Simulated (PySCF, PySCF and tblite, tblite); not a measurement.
# C₆H₁₀O: a path driven as ring inversion, and NMR exchange

How fast is ring inversion in C₆H₁₀O (`C=C1CCCOC1`), and when do the exchanging lines merge?

Programs: PySCF 2.14.0 with density-fitted response routines of our own, and tblite 0.8.0. All values are computed, except where a source is named. Atoms count from 0 throughout.

## 1. The molecule as given

17 atoms, charge 0, multiplicity 1; geometry from: force field or distance geometry start.

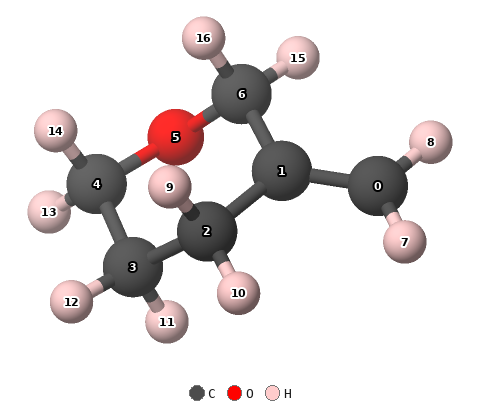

The starting geometry (carbon dark grey, oxygen red, hydrogen pink), atoms numbered.

## 2. GFN2-xTB relaxation, start minimum

What the job is given:

```
{"job": {"xc": "GFN2-xTB", "basis": "xTB", "kind": "relax"}, "charge": 0, "multiplicity": 1}
C      2.342700     0.083800    -0.091200
C      1.015100     0.186600     0.157100
C      0.198700    -1.000300     0.599600
C     -1.059900    -1.088700    -0.283600
C     -1.764400     0.251400    -0.352100
O     -0.875700     1.253600    -0.852300
C      0.242900     1.465100     0.018400
H      2.871700    -0.850100     0.014100
H      2.916600     0.943500    -0.415000
H     -0.107100    -0.862200     1.649300
H      0.750900    -1.936200     0.536800
H     -0.766700    -1.413300    -1.282400
H     -1.745100    -1.855300     0.131800
H     -2.602000     0.188400    -1.057700
H     -2.163700     0.569200     0.617200
H      0.852800     2.259300    -0.400400
H     -0.113700     1.817200     1.000300
```

Launch:

```bash
> OMP_NUM_THREADS=1 python ens_run.py task.json out
```

The driver reads the study from task.json and runs its stages one after another.

Output:

```text
step      E/eV     max force
  0    -598.24438    2.111
  1    -598.28436    1.647
  2    -598.30913    0.312
  3    -598.31527    0.272
  4    -598.32683    0.178
  5    -598.32975    0.134
  6    -598.33268    0.095
  7    -598.33366    0.082
  8    -598.33420    0.059
  9    -598.33447    0.046
 10    -598.33478    0.060
 11    -598.33514    0.057
 12    -598.33550    0.050
 13    -598.33578    0.056
 14    -598.33602    0.050
 15    -598.33628    0.056
 16    -598.33657    0.047
 17    -598.33683    0.044
 18    -598.33704    0.033
 19    -598.33724    0.034
 20    -598.33742    0.034
 21    -598.33757    0.026
 22    -598.33767    0.021
 23    -598.33776    0.023
 24    -598.33786    0.027
 25    -598.33799    0.032
 26    -598.33810    0.023
 27    -598.33819    0.025
 28    -598.33826    0.020
 29    -598.33832    0.022
 30    -598.33839    0.021
 31    -598.33846    0.021
 32    -598.33853    0.021
 33    -598.33857    0.015
 34    -598.33859    0.012
 35    -598.33860    0.009
 36    -598.33862    0.011
 37    -598.33863    0.008
 38    -598.33864    0.006
 39    -598.33864    0.005
 40    -598.33865    0.005
 41    -598.33865    0.004
 42    -598.33865    0.003
 43    -598.33865    0.003
```

Run time: 0.25 s. Hardware: 1 thread of Intel Xeon Platinum 8488C, shared host.

Relaxing gained 0.094 eV and moved the atoms by 0.05 Å on average (rms).

## 3. Relaxed scan, ring torsion 5 driven

What the job is given:

```
{"job": {"xc": "GFN2-xTB", "basis": "xTB", "coordinate": [["t", [5, 6, 1, 2], 1.0]], "kind": "drive"}, "charge": 0, "multiplicity": 1}
C      2.317270     0.082756    -0.094092
C      1.024252     0.165977     0.164338
C      0.182613    -0.994094     0.614291
C     -1.044889    -1.098349    -0.295697
C     -1.751583     0.255983    -0.345346
O     -0.899473     1.270963    -0.820415
C      0.235394     1.440344     0.004890
H      2.859952    -0.839804     0.028268
H      2.887085     0.933953    -0.425896
H     -0.148744    -0.817814     1.643109
H      0.758680    -1.920277     0.594895
H     -0.724872    -1.366726    -1.304266
H     -1.733007    -1.862236     0.068876
H     -2.595772     0.232046    -1.037978
H     -2.122634     0.517359     0.659892
H      0.833898     2.221122    -0.467560
H     -0.085167     1.790826     1.002780
```

Output:

```text
point  coordinate     E/eV
  0    -40.000     -598.31226
  1    -26.900     -598.25845
  2    -13.700     -598.19773
  3     -0.300     -598.15576
  4     13.100     -598.13291
  5     26.500     -598.13585
  6     39.700     -598.15925
  7     52.600     -598.17459
```

Wall time 1.7 s (1 thread of Intel Xeon Platinum 8488C, shared host).

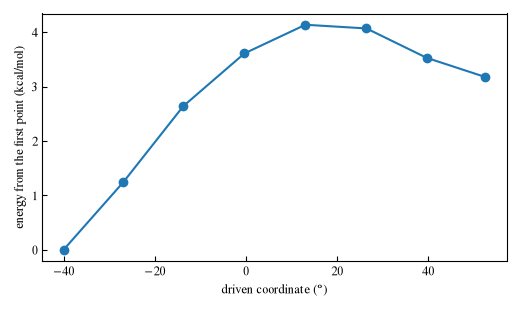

Energy along the scan.

## 4. Relaxed scan, ring torsion 2 driven

What the job is given:

```
{"job": {"xc": "GFN2-xTB", "basis": "xTB", "coordinate": [["t", [2, 3, 4, 5], 1.0]], "kind": "drive"}, "charge": 0, "multiplicity": 1}
C      2.056470     0.367389     0.894616
C      0.980550     0.162492     0.153435
C      0.289908    -1.173221     0.051517
C     -1.155614    -0.985161    -0.417788
C     -1.688373     0.316679     0.172102
O     -1.036425     1.448670    -0.365369
C      0.338359     1.248158    -0.662583
H      2.508541    -0.427203     1.464519
H      2.534743     1.329965     0.949519
H      0.308983    -1.663785     1.026963
H      0.833862    -1.813801    -0.648634
H     -1.203265    -0.922292    -1.506607
H     -1.777459    -1.821507    -0.098437
H     -2.749269     0.455630    -0.052224
H     -1.559915     0.296084     1.266729
H      0.439691     0.989353    -1.730499
H      0.829257     2.210975    -0.497371
```

Output:

```text
point  coordinate     E/eV
  0     53.900     -598.14547
  1     39.000     -598.19494
  2     25.200     -598.21711
  3     11.300     -598.22127
  4     -2.700     -598.21896
  5    -16.600     -598.21671
  6    -30.500     -598.20322
  7    -44.400     -598.17747
  8    -58.700     -598.15360
```

It took 2.2 s on 1 thread of Intel Xeon Platinum 8488C, shared host.

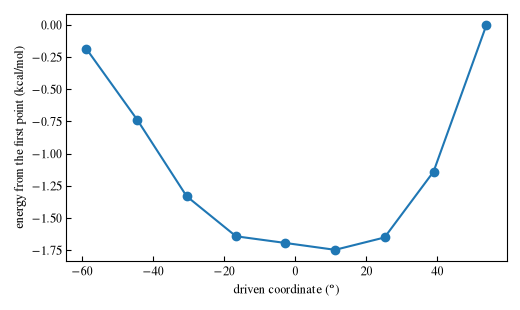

Energy along the scan.

## 5. Relaxed scan, ring torsion 1 driven

What the job is given:

```
{"job": {"xc": "GFN2-xTB", "basis": "xTB", "coordinate": [["t", [1, 2, 3, 4], 1.0]], "kind": "drive"}, "charge": 0, "multiplicity": 1}
C      2.341433     0.184088     0.079913
C      1.027404     0.185618     0.218885
C      0.209979    -1.018150     0.582788
C     -0.994057    -1.087289    -0.359148
C     -1.824808     0.204631    -0.227563
O     -1.141944     1.229646     0.459484
C      0.173960     1.412145    -0.005769
H      2.924245    -0.708639     0.229085
H      2.884961     1.075565    -0.183588
H     -0.149534    -0.903699     1.609699
H      0.806385    -1.928499     0.522144
H     -0.632043    -1.199598    -1.383198
H     -1.611449    -1.954234    -0.123964
H     -2.122582     0.563163    -1.226143
H     -2.728966     0.032118     0.360377
H      0.166296     1.667704    -1.079676
H      0.568175     2.269614     0.545363
```

Output:

```text
point  coordinate     E/eV
  0    -45.300     -598.19508
  1    -31.000     -598.20808
  2    -17.300     -598.18372
  3     -3.300     -598.15732
  4     10.800     -598.14410
  5     25.000     -598.17523
  6     38.600     -598.18020
  7     52.700     -598.16819
```

Wall time 1.7 s (1 thread of Intel Xeon Platinum 8488C, shared host).

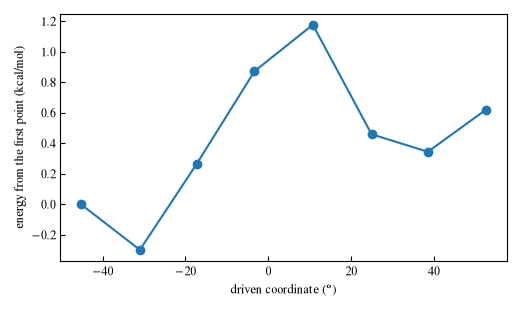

Energy along the scan.

## 6. Relaxed scan, ring torsion 4 driven

What the job is given:

```
{"job": {"xc": "GFN2-xTB", "basis": "xTB", "coordinate": [["t", [4, 5, 6, 1], 1.0]], "kind": "drive"}, "charge": 0, "multiplicity": 1}
C      2.191794     0.429841     0.728217
C      1.026347     0.250061     0.131947
C      0.434317    -1.089859    -0.190497
C     -1.034103    -1.085308     0.240375
C     -1.783660     0.040806    -0.498891
O     -0.915950     0.960669    -1.123254
C      0.122039     1.390057    -0.275041
H      2.809182    -0.401020     1.023758
H      2.574825     1.413759     0.939923
H      0.984940    -1.889620     0.304784
H      0.486208    -1.248316    -1.271693
H     -1.497708    -2.047594     0.023316
H     -1.082011    -0.924222     1.319315
H     -2.393315    -0.359632    -1.311899
H     -2.446311     0.573710     0.201999
H      0.674584     2.145347    -0.839467
H     -0.296684     1.871899     0.625593
```

Output:

```text
point  coordinate     E/eV
  0     50.400     -598.18851
  1     37.200     -598.12102
  2     23.600     -598.06698
  3     10.100     -598.14639
  4     -3.300     -598.14439
  5    -16.700     -598.13472
  6    -30.000     -598.13206
  7    -44.000     -598.30330
  8    -56.600     -598.33697
```

Wall time 1.9 s (1 thread of Intel Xeon Platinum 8488C, shared host).

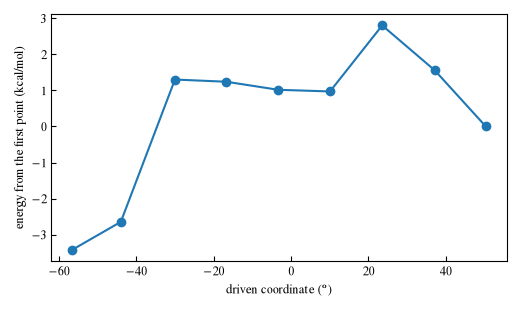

Energy along the scan.

## 7. Nudged elastic band, leg 1

What the job is given:

```
{"job": {"xc": "GFN2-xTB", "basis": "xTB", "kind": "neb"}, "charge": 0, "multiplicity": 1}
C      2.317270     0.082756    -0.094092
C      1.024252     0.165977     0.164338
C      0.182613    -0.994094     0.614291
C     -1.044889    -1.098349    -0.295697
C     -1.751583     0.255983    -0.345346
O     -0.899473     1.270963    -0.820415
C      0.235394     1.440344     0.004890
H      2.859952    -0.839804     0.028268
H      2.887085     0.933953    -0.425896
H     -0.148744    -0.817814     1.643109
H      0.758680    -1.920277     0.594895
H     -0.724872    -1.366726    -1.304266
H     -1.733007    -1.862236     0.068876
H     -2.595772     0.232046    -1.037978
H     -2.122634     0.517359     0.659892
H      0.833898     2.221122    -0.467560
H     -0.085167     1.790826     1.002780
```

Output:

```text
image   E - E0 / eV
  0       0.0000
  1       0.0361
  2       0.1095
  3       0.1791
  4       0.2079
  5       0.1684
  6       0.1562
```

Run time: 1.2 s. Hardware: 1 thread of Intel Xeon Platinum 8488C, shared host.

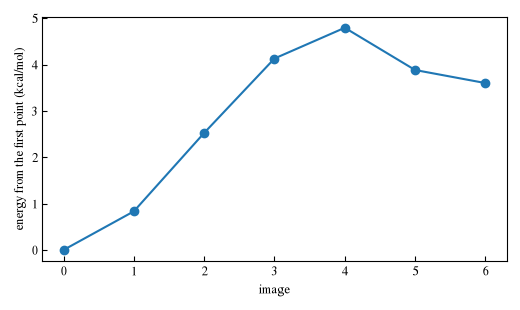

Energy along the band.

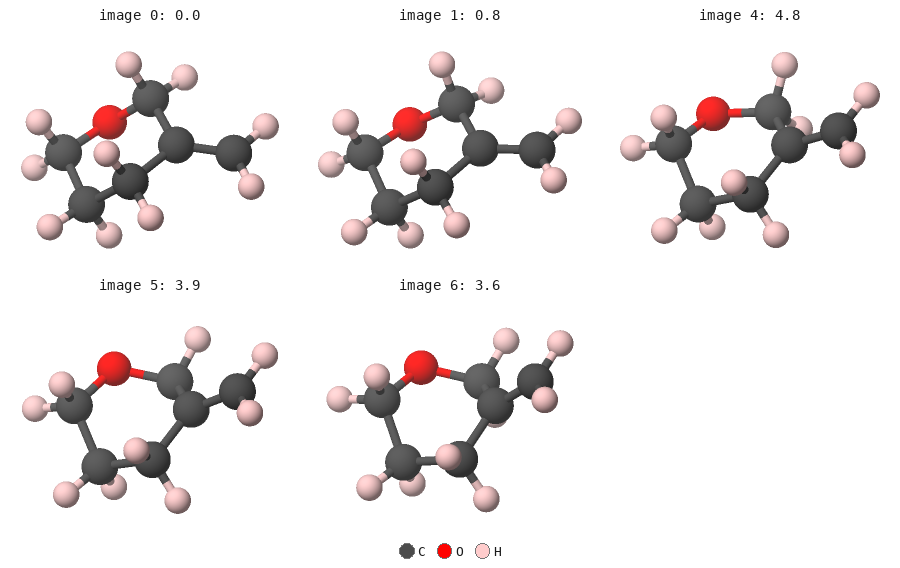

Images along the band, with energies in kcal/mol.

## 8. Saddle search, leg 1

What the job is given:

```
{"job": {"xc": "GFN2-xTB", "basis": "xTB", "kind": "saddle"}, "charge": 0, "multiplicity": 1}
C      2.220625     0.278878     0.601868
C      0.980219     0.165398     0.149648
C      0.235722    -1.143067     0.235121
C     -1.148730    -1.051350    -0.396652
C     -1.779498     0.268688     0.029977
O     -1.117950     1.355806    -0.569867
C      0.298384     1.353165    -0.481687
H      2.745187    -0.562601     1.020866
H      2.760188     1.209390     0.564524
H      0.134246    -1.404806     1.292945
H      0.820035    -1.935314    -0.239085
H     -1.070958    -1.059327    -1.485581
H     -1.767792    -1.894078    -0.087925
H     -2.814306     0.349198    -0.311819
H     -1.762984     0.354851     1.128731
H      0.672429     1.454221    -1.512563
H      0.595184     2.260947     0.061500
```

Output:

```text
step      E/eV     max force
  0    -598.13076   0.0286
  1    -598.13340   0.0936
  2    -598.13194   0.0180
  3    -598.13335   0.0164
  4    -598.13411   0.0636
  5    -598.13386   0.0248
  6    -598.13425   0.0071
  7    -598.13454   0.0175
  8    -598.13461   0.0075
  9    -598.13462   0.0020
lowest wavenumbers (cm-1): -105.6 59.2 298.5 368.4 407.6 444.3
```

Wall time 2.2 s (1 thread of Intel Xeon Platinum 8488C, shared host); peak memory 0.2 GiB.

Point group C1; 1 imaginary mode, 106i cm⁻¹, carried by C6, H16, H15, C0. Steps downhill from it reached both ends.

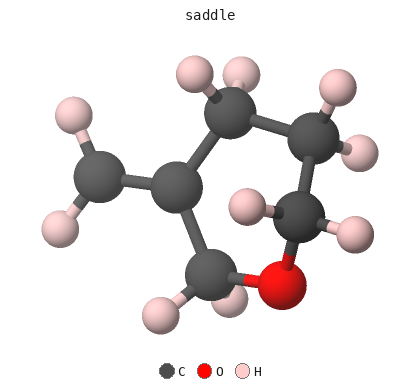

The saddle point.

## 9. Nudged elastic band, leg 3

What the job is given:

```
{"job": {"xc": "GFN2-xTB", "basis": "xTB", "kind": "neb"}, "charge": 0, "multiplicity": 1}
C      2.339478     0.166272     0.026291
C      1.030057     0.179597     0.203303
C      0.210957    -1.016973     0.585997
C     -1.003933    -1.087371    -0.342363
C     -1.818331     0.217087    -0.224302
O     -1.132094     1.231377     0.474482
C      0.182679     1.415148     0.006850
H      2.918395    -0.731833     0.156839
H      2.883397     1.053426    -0.250855
H     -0.136976    -0.891925     1.615631
H      0.801667    -1.931034     0.526027
H     -0.654202    -1.221091    -1.368024
H     -1.627881    -1.943567    -0.085826
H     -2.092640     0.580527    -1.227778
H     -2.735300     0.058438     0.347265
H      0.170788     1.692358    -1.061556
H      0.584766     2.259093     0.573090
```

Output:

```text
image   E - E0 / eV
  0       0.0000
  1       0.0180
  2       0.0074
  3       0.0249
  4       0.0129
  5       0.0580
  6       0.0393
```

Run time: 3.2 s. Hardware: 1 thread of Intel Xeon Platinum 8488C, shared host; peak memory 0.2 GiB.

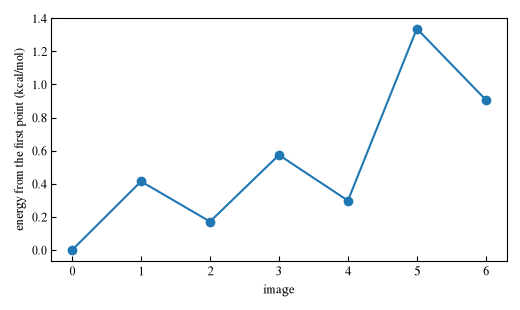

Energy along the band.

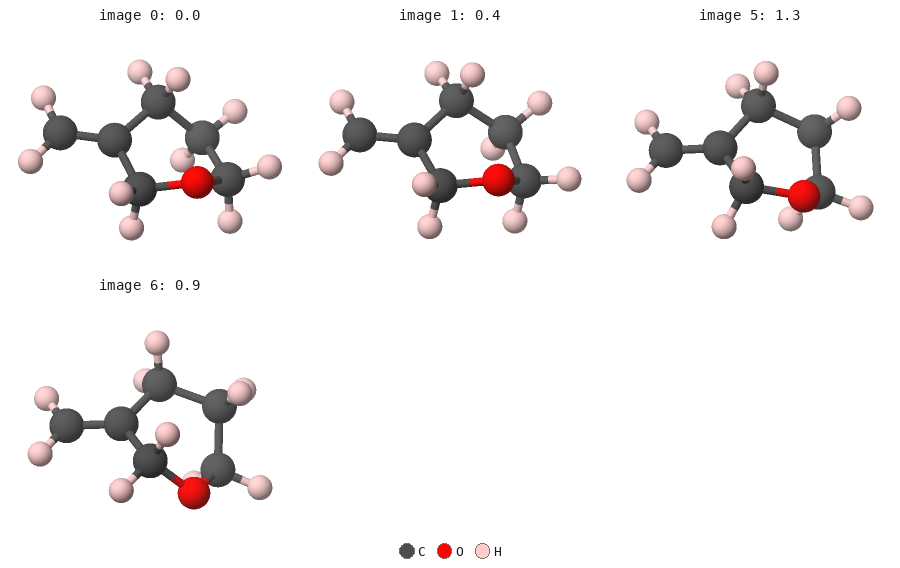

Images along the band, with energies in kcal/mol.

## 10. Saddle search, leg 3

What the job is given:

```
{"job": {"xc": "GFN2-xTB", "basis": "xTB", "kind": "saddle"}, "charge": 0, "multiplicity": 1}
C      2.197050     0.286304    -0.277477
C      0.949179     0.221006     0.158545
C      0.283474    -1.070350     0.540837
C     -1.163886    -1.161181     0.015477
C     -1.580758     0.166215    -0.619547
O     -1.279303     1.240499     0.237970
C      0.113370     1.461423     0.341493
H      2.806403    -0.594434    -0.384990
H      2.663899     1.225193    -0.522796
H      0.273572    -1.125463     1.633006
H      0.879420    -1.907388     0.175723
H     -1.259661    -1.957128    -0.722837
H     -1.842596    -1.379659     0.840526
H     -1.075288     0.297904    -1.588405
H     -2.660910     0.199640    -0.776972
H      0.419963     2.221707    -0.394248
H      0.276072     1.875711     1.343694
```

Output:

```text
step      E/eV     max force
  0    -598.16387   0.0252
  1    -598.16089   0.0895
  2    -598.16245   0.0272
  3    -598.16158   0.0274
  4    -598.15992   0.0556
  5    -598.16087   0.0150
  6    -598.16022   0.0135
  7    -598.15913   0.0340
  8    -598.15983   0.0127
  9    -598.15926   0.0128
 10    -598.15867   0.0153
 11    -598.15810   0.0108
 12    -598.15701   0.0223
 13    -598.15617   0.0205
 14    -598.15545   0.0387
 15    -598.15530   0.0362
 16    -598.15541   0.0020
lowest wavenumbers (cm-1): -85.6 92.7 271.1 371.5 390.2 456.2
```

Wall time 3.7 s (1 thread of Intel Xeon Platinum 8488C, shared host); peak memory 0.2 GiB.

Point group C1; 1 imaginary mode, 86i cm⁻¹, carried by O5, C3, C2, H11. Steps downhill from it reached both ends.

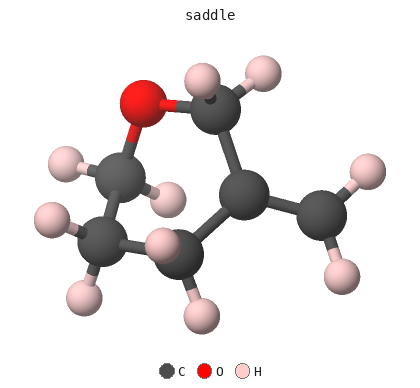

The saddle point.

## 11. Nudged elastic band, leg 4

What the job is given:

```
{"job": {"xc": "GFN2-xTB", "basis": "xTB", "kind": "neb"}, "charge": 0, "multiplicity": 1}
C      2.225945     0.390549    -0.191555
C      0.959744     0.238700     0.158616
C      0.314066    -1.108499     0.358044
C     -1.207578    -0.986888     0.236624
C     -1.523744     0.069668    -0.817125
O     -1.140437     1.364291    -0.401833
C      0.037116     1.401106     0.392234
H      2.874289    -0.456230    -0.343825
H      2.666709     1.363269    -0.325286
H      0.584234    -1.501854     1.342273
H      0.697318    -1.806251    -0.389510
H     -1.650327    -1.941610    -0.047405
H     -1.647476    -0.677305     1.186605
H     -1.006578    -0.189761    -1.755431
H     -2.597009     0.131180    -1.015886
H      0.529774     2.349750     0.162936
H     -0.250103     1.411425     1.457631
```

Output:

```text
image   E - E0 / eV
  0       0.0000
  1       0.0341
  2       0.0507
  3       0.0429
  4      -0.0446
  5      -0.1261
  6      -0.1562
```

It took 1.1 s on 1 thread of Intel Xeon Platinum 8488C, shared host; peak memory 0.2 GiB.

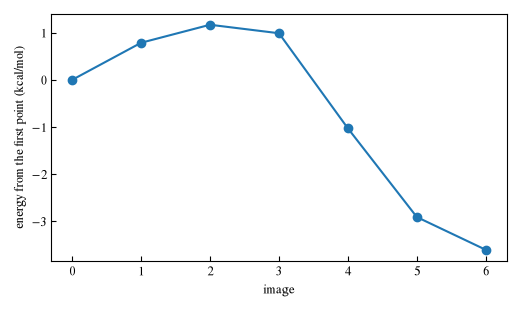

Energy along the band.

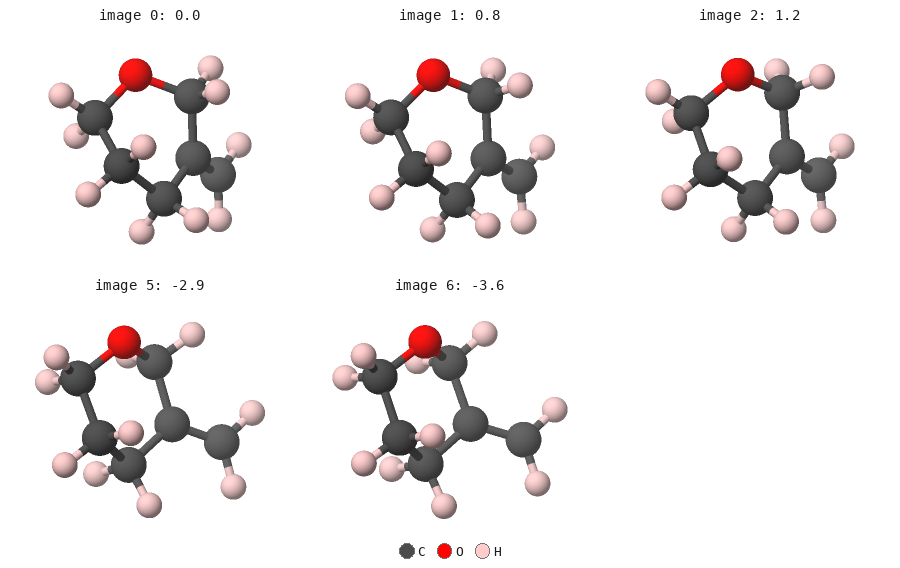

Images along the band, with energies in kcal/mol.

## 12. Saddle search, leg 4

What the job is given:

```
{"job": {"xc": "GFN2-xTB", "basis": "xTB", "kind": "saddle"}, "charge": 0, "multiplicity": 1}
C      2.255754     0.362577     0.035408
C      0.945561     0.233162     0.183928
C      0.313738    -1.133524     0.291733
C     -1.211057    -1.115932     0.151123
C     -1.621262     0.107821    -0.660696
O     -1.311072     1.272747     0.065503
C      0.078277     1.468388     0.226842
H      2.908094    -0.492644     0.002560
H      2.724961     1.328042    -0.042927
H      0.594704    -1.580585     1.249088
H      0.746006    -1.761505    -0.491035
H     -1.562256    -2.030088    -0.327920
H     -1.684352    -1.038711     1.131643
H     -1.109257     0.109295    -1.635097
H     -2.700406     0.139095    -0.822459
H      0.432736     2.162711    -0.553060
H      0.199832     1.969149     1.195366
```

Output:

```text
step      E/eV     max force
  0    -598.13183   0.0225
  1    -598.13334   0.1064
  2    -598.13284   0.0185
  3    -598.13370   0.0241
  4    -598.13426   0.0380
  5    -598.13454   0.0423
  6    -598.13462   0.0032
lowest wavenumbers (cm-1): -104.3 58.3 298.3 368.6 407.7 444.5
```

It took 2.2 s on 1 thread of Intel Xeon Platinum 8488C, shared host; peak memory 0.2 GiB.

Point group C1; 1 imaginary mode, 104i cm⁻¹, carried by C6, H15, H16, C0. Steps downhill from it reached both ends.

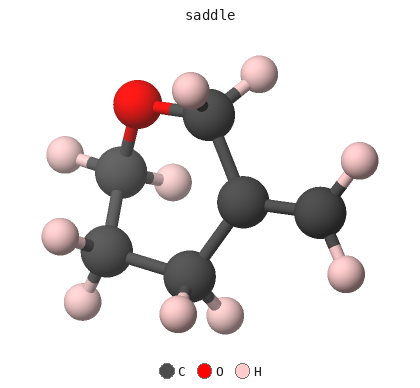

The saddle point.

(Part 1 of 4 ends here.)
